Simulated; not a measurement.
**Re2S3: a trial structure relaxed**

Aim: relax Re2S3 from this start, A-type sesquioxide type (P-3m1, No. 164), and see where it ends.

Method: DFT PBE, scalar-relativistic, plane waves, PAW.

## (1) The system as given

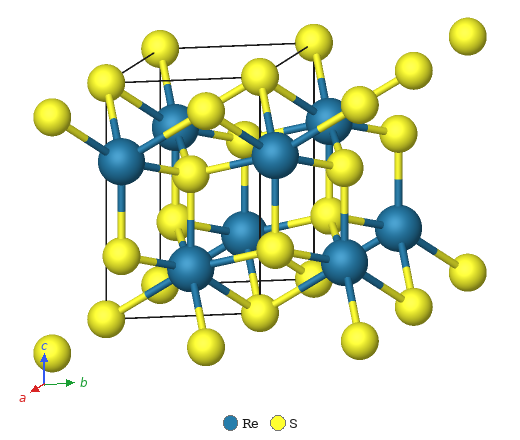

Start, viewed slightly off an axis; rhenium blue, sulfur yellow. 2×2×1 cells are drawn. Atoms on the faces are drawn again on the opposite ones.

Coordinates:

```cif
data_structure
_symmetry_space_group_name_H-M 'P 1'
_symmetry_Int_Tables_number 1
_cell_length_a 4.0546
_cell_length_b 4.0546
_cell_length_c 6.3082
_cell_angle_alpha 90.000
_cell_angle_beta 90.000
_cell_angle_gamma 120.000
_cell_volume 89.81
loop_
_atom_site_label
_atom_site_type_symbol
_atom_site_fract_x
_atom_site_fract_y
_atom_site_fract_z
_atom_site_occupancy
Re1 Re 0.33333 0.66667 0.24500 1
Re2 Re 0.66667 0.33333 0.75500 1
S1 S 0.00000 0.00000 0.00000 1
S2 S 0.33333 0.66667 0.64500 1
S3 S 0.66667 0.33333 0.35500 1
```

## (2) A first look at the start

input.yaml reads:

```yaml
crystal:
  lattice:
    - [4.0545505237, 0.0, 0.0]
    - [-2.0272752618, 3.5113437544, 0.0]
    - [0.0, 0.0, 6.3082220076]
  atoms:
    - { symbol: Re, position: [0.3333333333, 0.6666666667, 0.245], spin: 1.0 }
    - { symbol: Re, position: [0.6666666667, 0.3333333333, 0.755], spin: 1.0 }
    - { symbol: S, position: [0.0, 0.0, 0.0] }
    - { symbol: S, position: [0.3333333333, 0.6666666667, 0.645] }
    - { symbol: S, position: [0.6666666667, 0.3333333333, 0.355] }
basis:
  ecutwfc: 420
kpoints:
  mp_grid: { grid: [6, 6, 4] }
hamiltonian:
  xc: pbe
scf:
  occupations: { method: gaussian, width: 0.1 }
  lower_state_search: "off"
output:
  forces: true
  stress: true
  eigenvalues: true
  populations: true
magnetization:
  spin_polarized: true
```

Started as:

```bash
$ dft run input.yaml --threads 1 --pin off --max-ram 2560MiB --backend cpu --events-out ev --progress --plain --runs-dir out
```

The program printed, cut to the lines that bear on the results:

```text
[...]
SCF converged after 17 iterations
Magnetization: -0.0000 μB (24.0000 up, 24.0000 down)
Absolute magnetization: 0.0000 μB (∫|ρ↑−ρ↓|, with the PAW one-centre terms)
Spin contamination: 0.0000 ħ² per cell (⟨S²⟩ above its minimum at these occupations)
Per-site moments (μB) at R_I (Å): [(1.2991324015342814e-7, 1.007150378579669), (1.2991324018520373e-7, 1.0071503785796687), (-8.356933541834276e-7, 1.157090665229544), (-5.073705286133255e-7, 1.0071503785796687), (-5.073705286218289e-7, 1.007150378579669)]
Free energy (F): -24439.969944 eV
[...]
E sigma→0 (E₀):  -24439.963414 eV
Entropy (-TS):   -0.013060 eV (-2.612 meV/atom)
Fermi energy:    12.647651 eV
[...]
  atom   2  Re    -0.00000000     0.00000000    -0.35286186
  atom   3  S      0.00000000    -0.00000000     0.00000000
  atom   4  S     -0.00000000     0.00000000    -0.81631542
  atom   5  S      0.00000000     0.00000000     0.81631542
[...]
--- Stress (GPa, compression-positive) ---
      -17.316120       0.000000      -0.000000
        0.000000     -17.316120       0.000000
       -0.000000       0.000000     -11.960799
  P = ⅓ Tr σ = -15.5310 GPa (-155.310 kbar)
--- Band table (eV; the first three rows and the last of 48) ---
[...]
--- Löwdin populations: 5 sites ---
  site symbol       q [e]    m [muB]
     0     Re     14.6290     0.0000
     1     Re     14.6290     0.0000
     2      S      6.4797    -0.0000
     3      S      5.9086    -0.0000
     4      S      5.9086    -0.0000
  spilling = 0.009269 (of n_electrons = 48.000000)
```

It took 28 s on 1 thread of Arm Neoverse N1, shared host; peak memory 0.4 GiB.

Site by site:

```csv
atom,Löwdin electrons
Re1,14.63
Re2,14.63
S3,6.48
S4,5.91
S5,5.91
```

The Löwdin counts miss 0.45 of the 48 electrons, which the atomic orbitals do not span, so they are no charges.

From the probe: pressure -15.5 GPa, largest force 0.82 eV/Å, gap on this mesh none (metal). Stress or forces are large, so a loose relaxation on a coarse mesh comes first.

## (3) A loose first relaxation

input.yaml: that of step 2 with these lines changed.

```diff
@@ -6,4 +6,4 @@
   atoms:
-    - { symbol: Re, position: [0.3333333333, 0.6666666667, 0.245], spin: 1.0 }
-    - { symbol: Re, position: [0.6666666667, 0.3333333333, 0.755], spin: 1.0 }
+    - { symbol: Re, position: [0.3333333333, 0.6666666667, 0.245] }
+    - { symbol: Re, position: [0.6666666667, 0.3333333333, 0.755] }
     - { symbol: S, position: [0.0, 0.0, 0.0] }
@@ -24,4 +24,6 @@
   eigenvalues: true
-  populations: true
-magnetization:
-  spin_polarized: true
+relax:
+  adjacent_minimum: "off"
+  f_tol: 0.04
+  max_steps: 70
+  cell: { stress_tol: 0.4 }
```

Started as:

```bash
$ dft run input.yaml --threads 1 --pin off --max-ram 2560MiB --backend cpu --events-out ev --progress --plain --runs-dir out
```

The program printed:

```text
Warning: RAYON_NUM_THREADS=1 ignored (pool sized by the plan → 1); use --threads N
Engine: dft, aarch64-unknown-linux-gnu
Pseudopotentials: kind: paw
Pseudopotential: Re, paw, valence charge 15, recommended cutoff 420 eV (normal), Re.paw
Pseudopotential: S, paw, valence charge 6, recommended cutoff 420 eV (normal), S.paw
Functional definition: PBE
  parameter kappa = 0.804
  parameter beta = 0.06672455060314922
  exchange = pbe_x(kappa = kappa, mu = beta*pi^2/3)
  correlation = pbe_c(beta = beta)
Crystal: 5 atoms, lattice volume = 89.810 Å³
Basis set: ecut = 420 eV, 1773 PW (Γ), exchange–correlation on 60×60×90 points (8 copies of the dense FFT grid, shifted against one another)
Bands: 29, of which v1, the nominal top of the filled ones, is band 24 counted from 1 (23 counted from 0)
Symmetry: 12 space group operations
Space group: P-3m1 (ITA 164), of the structure as read, at distance tolerance 4.5e-5 Å
k-points: 24 of 144
Non-local potential: Re, projectors of the file, l = 0: 3, l = 1: 2, l = 2: 2, l = 3: 1
Non-local potential: S, projectors of the file, l = 0: 2, l = 1: 2, l = 2: 2
PAW form: soft (Blöchl's): semilocal exchange-correlation on the pseudo side does not see the compensation charge
PAW one-centre angular grid: Re, 590 points (default); XC on 64 Gauss nodes
PAW one-centre angular grid: S, 110 points (default); XC on 64 Gauss nodes
Initial density: superposition of atomic densities (neutral atoms: chi_scale 0, normalization atom), corrected by the library's trained network
Initial wavefunctions: pseudopotential atomic-orbital guess
Functional: x = pbe(κ = 0.804, μ = 0.2195149727645171), c = pbe(β = 0.06672455060314922)
SCF iter   1: F=—  HF=-24439.983693 eV  |F-HF|=—  |Δ(HF+E_count)|=         —  Δρ=1.07e-2  dr2=1.10e-1  ethr=1.77e-3  ⟨swp⟩=5.4  Hψ=2800  notcnv=0
preconditioner: auto → LDOS  [metal: Δε(μ)=0.045 eV  Ē_g=6.797 eV  σ=0.100 eV  W_gap=0.25  n_scr=22 (ndim 8)  ℏωp=22.2 eV  f_vac=0.013  D(μ)=2.51/eV (n_scr^D=22)  β→1.0]
SCF iter   2: F=—  HF=-24439.976225 eV  |F-HF|=—  |Δ(HF+E_count)|=   7.47e-3  Δρ=4.37e-3  dr2=3.09e-2  ethr=2.30e-4  ⟨swp⟩=2.0  Hψ=1330  notcnv=0  defer=5
preconditioner: auto → Kerker (q_TF=auto, 2.458 Å⁻¹)  [metal: Δε(μ)=0.028 eV  Ē_g=6.780 eV  σ=0.100 eV  W_gap=0.16  n_scr=22 (ndim 8)  ℏωp=22.2 eV  f_vac=0.010  D(μ)=2.70/eV (n_scr^D=22)  β→0.5]
SCF iter   3: F=—  HF=-24439.969533 eV  |F-HF|=—  |Δ(HF+E_count)|=   6.69e-3  Δρ=1.22e-3  dr2=1.15e-3  ethr=6.43e-5  ⟨swp⟩=2.0  Hψ=922  notcnv=0  defer=6
SCF iter   4: F=—  HF=-24439.969764 eV  |F-HF|=—  |Δ(HF+E_count)|=   2.32e-4  Δρ=3.21e-4  dr2=1.58e-4  ethr=2.39e-6  ⟨swp⟩=2.2  Hψ=982  notcnv=0  defer=6
SCF iter   5: F=—  HF=-24439.969818 eV  |F-HF|=—  |Δ(HF+E_count)|=   5.38e-5  Δρ=9.40e-5  dr2=2.18e-5  ethr=3.28e-7  ⟨swp⟩=2.0  Hψ=970  notcnv=0  defer=6
SCF iter   6: F=—  HF=-24439.969943 eV  |F-HF|=—  |Δ(HF+E_count)|=   1.25e-4  Δρ=3.03e-5  dr2=1.80e-6  ethr=4.54e-8  ⟨swp⟩=2.0  Hψ=988  notcnv=0  defer=6
SCF iter   7: F=—  HF=-24439.969944 eV  |F-HF|=—  |Δ(HF+E_count)|=   8.77e-7  Δρ=1.05e-5  dr2=1.83e-7  ethr=3.75e-9  ⟨swp⟩=2.0  Hψ=995  notcnv=0  defer=6
SCF iter   8: F=-24439.969944 eV  HF=-24439.969944 eV  |F-HF|=1.32e-8  |Δ(HF+E_count)|=   1.48e-7  Δρ=3.44e-6  dr2=1.60e-8  ethr=2.08e-10  ⟨swp⟩=5.3  Hψ=2479  notcnv=0
SCF 1 converged in 8 iterations: F = -24439.969944 eV  dr2 = 1.60e-8
relax step   1: F+E_penalty+E_count = -24439.96994415 eV  Δ(F+E_penalty+E_count) = +0.000e0 eV  max|allowed force component| = 8.163e-1 eV/Å  Δτ_max = 0.0000 Å  P = -15.531 GPa  Ω = 89.810 Å³  (8 SCF iters, dr2 threshold 1.00e-7 eV, accepted)
Crystal: 5 atoms, lattice volume = 79.090 Å³
Basis set: ecut = 420 eV, 1557 PW (Γ), exchange–correlation on 60×60×90 points (8 copies of the dense FFT grid, shifted against one another)
Initial density: handed on by an earlier stage of this run
Initial wavefunctions: those handed on with the density
iter 1 solved again at ethr=4.70e-4 eV; its pass at ethr=3.10e-3 eV (dr2=2.26e-1 eV) is discarded
SCF iter   1: F=—  HF=-24440.683555 eV  |F-HF|=—  |Δ(HF+E_count)|=         —  Δρ=1.75e-2  dr2=2.24e-1  ethr=4.70e-4  ⟨swp⟩=1.0  Hψ=3951  notcnv=0
preconditioner: auto → Resta (q_TF=auto, 2.510 Å⁻¹)  ε∞=10.9  [insulator: Δε(μ)=0.180 eV  Ē_g=7.513 eV  σ=0.100 eV  W_gap=0.51  n_scr=22 (ndim 8)  ℏωp=23.6 eV  f_vac=0.000  D(μ)=1.81/eV (n_scr^D=8)  ε∞_Penn≈10.9]
SCF iter   2: F=—  HF=-24440.648991 eV  |F-HF|=—  |Δ(HF+E_count)|=   3.46e-2  Δρ=9.27e-3  dr2=6.36e-2  ethr=4.67e-4  ⟨swp⟩=1.0  Hψ=696  notcnv=0
preconditioner: auto → Kerker (q_TF=auto, 2.510 Å⁻¹)  [metal: Δε(μ)=0.031 eV  Ē_g=7.536 eV  σ=0.100 eV  W_gap=0.17  n_scr=22 (ndim 8)  ℏωp=23.6 eV  f_vac=0.001  D(μ)=1.78/eV (n_scr^D=8)]
SCF iter   3: F=—  HF=-24440.635935 eV  |F-HF|=—  |Δ(HF+E_count)|=   1.31e-2  Δρ=1.26e-3  dr2=1.74e-3  ethr=1.33e-4  ⟨swp⟩=2.0  Hψ=973  notcnv=0
SCF iter   4: F=—  HF=-24440.636156 eV  |F-HF|=—  |Δ(HF+E_count)|=   2.21e-4  Δρ=3.78e-4  dr2=1.91e-4  ethr=3.62e-6  ⟨swp⟩=2.6  Hψ=1066  notcnv=0
SCF iter   5: F=—  HF=-24440.636257 eV  |F-HF|=—  |Δ(HF+E_count)|=   1.01e-4  Δρ=1.28e-4  dr2=2.77e-5  ethr=3.98e-7  ⟨swp⟩=2.0  Hψ=1034  notcnv=0
SCF iter   6: F=—  HF=-24440.636280 eV  |F-HF|=—  |Δ(HF+E_count)|=   2.32e-5  Δρ=3.15e-5  dr2=1.42e-6  ethr=5.78e-8  ⟨swp⟩=2.0  Hψ=1078  notcnv=0
SCF iter   7: F=-24440.636281 eV  HF=-24440.636281 eV  |F-HF|=7.99e-9  |Δ(HF+E_count)|=   9.70e-7  Δρ=7.81e-6  dr2=8.91e-8  ethr=1.04e-9  ⟨swp⟩=5.8  Hψ=2871  notcnv=0
SCF 2 converged in 7 iterations: F = -24440.636281 eV  dr2 = 8.91e-8
relax step   2: F+E_penalty+E_count = -24440.63628140 eV  Δ(F+E_penalty+E_count) = -6.663e-1 eV  max|allowed force component| = 3.195e-1 eV/Å  Δτ_max = 0.0845 Å  P = -0.475 GPa  Ω = 79.090 Å³  energy of the carried Pulay correction = +3.618e-3 eV  (7 SCF iters, dr2 threshold 5.00e-7 eV, accepted)
Crystal: 5 atoms, lattice volume = 79.382 Å³
iter 1 solved again at ethr=3.88e-5 eV; its pass at ethr=3.10e-3 eV (dr2=1.86e-2 eV) is discarded
SCF iter   1: F=—  HF=-24440.655673 eV  |F-HF|=—  |Δ(HF+E_count)|=         —  Δρ=5.43e-3  dr2=1.87e-2  ethr=3.88e-5  ⟨swp⟩=1.2  Hψ=3525  notcnv=0
preconditioner: auto → Kerker (q_TF=auto, 2.509 Å⁻¹)  [metal: Δε(μ)=0.060 eV  Ē_g=7.579 eV  σ=0.100 eV  W_gap=0.30  n_scr=22 (ndim 8)  ℏωp=23.6 eV  f_vac=0.003  D(μ)=1.27/eV (n_scr^D=2)]
SCF iter   2: F=—  HF=-24440.654053 eV  |F-HF|=—  |Δ(HF+E_count)|=   1.62e-3  Δρ=2.94e-3  dr2=6.71e-3  ethr=3.88e-5  ⟨swp⟩=1.0  Hψ=696  notcnv=0
SCF iter   3: F=—  HF=-24440.653122 eV  |F-HF|=—  |Δ(HF+E_count)|=   9.31e-4  Δρ=3.19e-4  dr2=2.09e-4  ethr=1.40e-5  ⟨swp⟩=2.1  Hψ=962  notcnv=0
SCF iter   4: F=—  HF=-24440.653069 eV  |F-HF|=—  |Δ(HF+E_count)|=   5.30e-5  Δρ=1.08e-4  dr2=8.22e-6  ethr=4.36e-7  ⟨swp⟩=2.0  Hψ=973  notcnv=0
SCF iter   5: F=—  HF=-24440.653071 eV  |F-HF|=—  |Δ(HF+E_count)|=   1.48e-6  Δρ=2.71e-5  dr2=1.15e-6  ethr=1.71e-8  ⟨swp⟩=2.4  Hψ=996  notcnv=0
SCF iter   6: F=-24440.653071 eV  HF=-24440.653071 eV  |F-HF|=7.87e-8  |Δ(HF+E_count)|=   5.70e-7  Δρ=8.99e-6  dr2=1.29e-7  ethr=1.04e-9  ⟨swp⟩=5.0  Hψ=2750  notcnv=0
SCF 3 converged in 6 iterations: F = -24440.653071 eV  dr2 = 1.29e-7
relax step   3: F+E_penalty+E_count = -24440.65307123 eV  Δ(F+E_penalty+E_count) = -1.679e-2 eV  max|allowed force component| = 1.519e-1 eV/Å  Δτ_max = 0.0263 Å  P = -0.076 GPa  Ω = 79.382 Å³  energy of the carried Pulay correction = +3.513e-3 eV  (6 SCF iters, dr2 threshold 5.00e-7 eV, accepted)
[... 13 lines left out ...]
relax step   4: F+E_penalty+E_count = -24440.64648550 eV  Δ(F+E_penalty+E_count) = +6.586e-3 eV  max|allowed force component| = 6.779e-1 eV/Å  Δτ_max = 0.1219 Å  P = +2.153 GPa  Ω = 80.958 Å³  energy of the carried Pulay correction = +2.955e-3 eV  (7 SCF iters, dr2 threshold 5.00e-7 eV, rejected (line search))
[... 12 lines left out ...]
relax step   5: F+E_penalty+E_count = -24440.67640327 eV  Δ(F+E_penalty+E_count) = -2.333e-2 eV  max|allowed force component| = 1.233e-1 eV/Å  Δτ_max = 0.0401 Å  P = -0.827 GPa  Ω = 80.451 Å³  energy of the carried Pulay correction = +3.133e-3 eV  (8 SCF iters, accepted)
[... 10 lines left out ...]
relax step   6: F+E_penalty+E_count = -24440.68059013 eV  Δ(F+E_penalty+E_count) = -4.187e-3 eV  max|allowed force component| = 5.714e-2 eV/Å  Δτ_max = 0.0404 Å  P = +0.457 GPa  Ω = 80.715 Å³  energy of the carried Pulay correction = +3.041e-3 eV  (6 SCF iters, dr2 threshold 5.00e-7 eV, accepted)
[... 11 lines left out ...]
relax step   7: F+E_penalty+E_count = -24440.68311378 eV  Δ(F+E_penalty+E_count) = -2.524e-3 eV  max|allowed force component| = 1.290e-2 eV/Å  Δτ_max = 0.0133 Å  P = -0.012 GPa  Ω = 80.639 Å³  energy of the carried Pulay correction = +3.067e-3 eV  (6 SCF iters, dr2 threshold 5.00e-7 eV, accepted)
Basis set: ecut = 420 eV, 1581 PW (Γ), exchange–correlation on 54×54×90 points (8 copies of the dense FFT grid, shifted against one another)
Initial wavefunctions: pseudopotential atomic-orbital guess (no wavefunctions were taken with the density)
iter 1 solved again at ethr=1.09e-7 eV; its pass at ethr=3.10e-3 eV (dr2=5.22e-5 eV) is discarded
SCF iter   1: F=—  HF=-24440.680476 eV  |F-HF|=—  |Δ(HF+E_count)|=         —  Δρ=2.84e-4  dr2=8.16e-6  ethr=1.09e-7  ⟨swp⟩=3.3  Hψ=4739  notcnv=0
preconditioner: auto → Kerker (q_TF=auto, 2.502 Å⁻¹)  [metal: Δε(μ)=0.085 eV  Ē_g=7.586 eV  σ=0.100 eV  W_gap=0.44  n_scr=22 (ndim 8)  ℏωp=23.4 eV  f_vac=0.002  D(μ)=1.47/eV (n_scr^D=2)]
SCF iter   2: F=—  HF=-24440.680431 eV  |F-HF|=—  |Δ(HF+E_count)|=   4.45e-5  Δρ=1.46e-4  dr2=2.07e-6  ethr=1.70e-8  ⟨swp⟩=1.0  Hψ=718  notcnv=0
SCF iter   3: F=—  HF=-24440.680432 eV  |F-HF|=—  |Δ(HF+E_count)|=   4.27e-7  Δρ=6.66e-6  dr2=1.28e-8  ethr=4.31e-9  ⟨swp⟩=2.2  Hψ=1234  notcnv=0
iter 4 did not close the SCF: its close was put off for the readings that it lacked (scf_convergence_deferred on its scf_iter line)
SCF iter   4: F=-24440.680432 eV  HF=-24440.680432 eV  |F-HF|=3.64e-10  |Δ(HF+E_count)|=   4.69e-9  Δρ=9.66e-7  dr2=9.37e-10  ethr=2.67e-11  ⟨swp⟩=2.4  Hψ=1006  notcnv=0
iter 5 did not close the SCF: its close was put off for the readings that it lacked (scf_convergence_deferred on its scf_iter line)
SCF iter   5: F=-24440.680432 eV  HF=-24440.680432 eV  |F-HF|=9.46e-11  |Δ(HF+E_count)|=  1.82e-11  Δρ=2.54e-7  dr2=1.81e-10  ethr=1.95e-12  ⟨swp⟩=2.5  Hψ=1018  notcnv=0
SCF iter   6: F=-24440.680432 eV  HF=-24440.680432 eV  |F-HF|=7.28e-12  |Δ(HF+E_count)|=  1.09e-11  Δρ=7.17e-8  dr2=1.37e-11  ethr=1.00e-12  ⟨swp⟩=2.0  Hψ=1983  notcnv=0
SCF 8 converged in 6 iterations: F = -24440.680432 eV  dr2 = 1.37e-11
relax step   8: F+E_penalty+E_count = -24440.68043193 eV  Δ(F+E_penalty+E_count) = +2.682e-3 eV  max|allowed force component| = 1.333e-2 eV/Å  Δτ_max = 0.0000 Å  P = -0.017 GPa  Ω = 80.639 Å³  stress off target by 2.49e-2 GPa  SCF on the basis re-selected at this cell (its energy is not comparable with the rows above)  (6 SCF iters)
basis re-selected at this cell: Δ(F+E_penalty+E_count) = +2.682e-3 eV, ΔP = -0.004 GPa vs the last step (what re-selecting the basis moved, of the pressure what is left beyond the Pulay correction that the steps carried, after the strain that the cell walked since its last selection, with what the two solves' SCF thresholds leave and, on support functions, any second-order correction that the steps lacked; it is no measure of the basis error at this ecutwfc). The dense FFT grid was sized anew with the basis: this SCF ran on 27×27×45 points, the steps before it on 30×30×45, so part of this shift can come from that change (see relax.cell in the input reference). This SCF's stress stands 2.49e-2 GPa from its target on what of the cell is left free (relax.cell.stress_tol is 4.00e-1 GPa) and its largest allowed force component is 1.33e-2 eV/Å (relax.f_tol is 4.00e-2 eV/Å): within both
SCF converged after 6 iterations
Free energy (F): -24440.680432 eV
Harris-Foulkes:  -24440.680432 eV  (|F-HF|=7.28e-12)
Internal energy: -24440.673096 eV  (E = F + TS)
E sigma→0 (E₀):  -24440.676764 eV
Entropy (-TS):   -0.007336 eV (-1.467 meV/atom)
Fermi energy:    14.666413 eV
--- Per-component energies (eV) ---
  E_band       = -311.511271
  E_kinetic    = 1408.688234
  E_local      = -2718.405843  (includes V_loc(G=0)·N_el)
  E_nonlocal   = 188.084663
  E_hartree    = 991.660097
  E_xc         = -1098.401893
  E_vxc        = -870.127974  (∫ρ·V_xc dr)
  E_paw        = -19120.739274  (= ΣΔE_a)
  E_vpaw       = -303.070455  (= ΣTr[D̂ρ^β])
  E_aug_tail   = -0.000154  (compensation charges beyond the density's cutoff)
  E_ewald      = -4091.558925
  E_smearing   = -0.007336  (= −TS)
  E_closure    = 0.000000  (closes the sum)
  Σ components = -24440.680432   (vs F -24440.680432, Δ=0.00e0)
--- Forces (eV/Å), atoms counted from 1 ---
  atom   1  Re    -0.00000000    -0.00000000    -0.01332648
  atom   2  Re     0.00000000     0.00000000     0.01332648
  atom   3  S      0.00000000     0.00000000     0.00000000
  atom   4  S      0.00000000     0.00000000     0.00450331
  atom   5  S     -0.00000000    -0.00000000    -0.00450331
  max |Σ_I F_I| component: 1.62e-17 eV/Å
--- Stress (GPa, compression-positive) ---
       -0.024859      -0.000000      -0.000000
       -0.000000      -0.024859      -0.000000
       -0.000000      -0.000000      -0.000579
  P = ⅓ Tr σ = -0.0168 GPa (-0.168 kbar)
--- Band table (eV; the first three rows and the last of 24) ---
  k-point 0: bands = ["-65.3874", "-65.3867", "-27.4394", "-27.4001", "-27.3182", "-27.3182", "-27.3127", "-27.3127", "-2.0871", "0.6112", "1.0167", "7.8216", "7.9182", "7.9182", "8.6991", "8.6991", "9.1186", "12.0782", "12.0782", "12.6292", "12.6292", "12.7392", "14.3108", "14.3108", "14.5597", "15.2608", "16.7279", "16.7279", "18.4096"]
  k-point 1: bands = ["-65.3873", "-65.3868", "-27.4345", "-27.4049", "-27.3176", "-27.3176", "-27.3134", "-27.3134", "-1.9802", "0.0184", "1.5800", "7.2204", "7.7744", "7.7744", "8.9313", "8.9313", "9.9668", "11.9592", "11.9592", "12.2339", "12.9391", "12.9391", "13.6770", "13.6770", "14.6082", "15.7123", "17.4641", "17.4641", "18.6767"]
  k-point 2: bands = ["-65.3872", "-65.3869", "-27.4271", "-27.4124", "-27.3167", "-27.3167", "-27.3143", "-27.3143", "-1.8453", "-0.3508", "1.8996", "6.8231", "7.6719", "7.6719", "9.1270", "9.1270", "10.9607", "11.4877", "11.9702", "11.9702", "13.0780", "13.0780", "13.2328", "13.2328", "14.3717", "16.7933", "17.8663", "17.8663", "17.9345"]
  k-point 23: bands = ["-65.3863", "-65.3863", "-27.4160", "-27.4160", "-27.3449", "-27.3449", "-27.3403", "-27.3379", "-0.0210", "-0.0210", "1.2749", "6.9015", "6.9015", "6.9855", "9.4533", "10.1249", "10.1249", "10.4943", "10.4943", "10.7114", "13.1327", "13.6780", "13.8873", "13.8873", "15.7102", "15.8116", "15.8116", "17.0241", "17.0241"]
--- Relaxed structure (7 steps of the walk, 6 accepted, 1 SCFs on fresh bases) ---
  F+E_penalty+E_count = -24440.68043193 eV   max|allowed force component| = 1.333e-2 eV/Å   (the final SCF, on the basis selected at the relaxed cell)
  cell:  # Å, volume = 80.6387 Å³
    - [3.801499968993654, -2.7065966620352796e-11, -5.329320776406671e-18]
    - [-1.9007499844733875, 3.2921955456477936, 5.329320776406674e-18]
    - [-8.291557451532024e-18, 4.787132926721968e-18, 6.443215605242447]
  atoms:
    - { symbol: Re, position: [0.3333333333333333, 0.6666666666666666, 0.2528303947210237] }
    - { symbol: Re, position: [0.6666666666666667, 0.3333333333333333, 0.7471696052789762] }
    - { symbol: S, position: [1.4762985789950198e-33, -1.7368786935919553e-35, -5.637377887886708e-19] }
    - { symbol: S, position: [0.3333333333333333, 0.6666666666666666, 0.6277434265918339] }
    - { symbol: S, position: [0.6666666666666667, 0.3333333333333333, 0.37225657340816615] }
```

Run time: 58 s. Hardware: 1 thread of Arm Neoverse N1, shared host; peak memory 0.37 GiB.

Step by step:

```csv
step,E - E(step 1) (eV/cell),largest force component (eV/Å),pressure (GPa),volume (Å³)
1,0.0000,0.8163,-15.53,89.81
2,-0.6663,0.3195,-0.47,79.09
3,-0.6831,0.1519,-0.08,79.38
4,-0.6765,0.6779,2.15,80.96
5,-0.7065,0.1233,-0.83,80.45
6,-0.7106,0.0571,0.46,80.71
7,-0.7132,0.0129,-0.01,80.64
8,-0.7105,0.0133,-0.02,80.64
```

Step 1 is the start. Step 8 repeats the geometry before it on a plane-wave basis chosen anew for that cell, so its energy need not be comparable with the rows above. Step 4 was tried and not accepted.

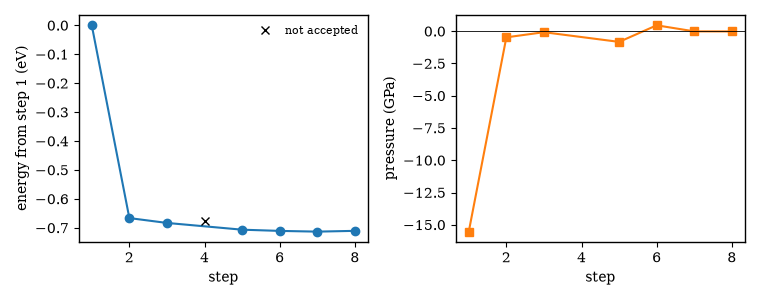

Energy and pressure along the relaxation.

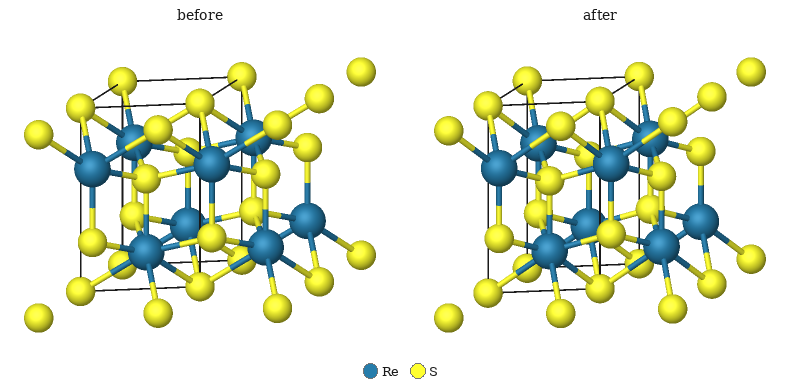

The structure before (left) and after (right) the relaxation, drawn at the same scale.

|  | before | after | change |
| --- | --- | --- | --- |
| a (Å) | 4.055 | 3.801 | -6.2 % |
| b (Å) | 4.055 | 3.801 | -6.2 % |
| c (Å) | 6.308 | 6.443 | +2.1 % |
| volume (Å³/atom) | 17.96 | 16.13 | -10.2 % |
| shortest distance (Å) | 2.442 | 2.326 | -4.7 % |
| space group (0.01 Å) | P-3m1 | P-3m1 | same |

The run keeps the 12 symmetry operations of the start, so it could not have lowered the symmetry.

(Part 1 of 2 ends here.)
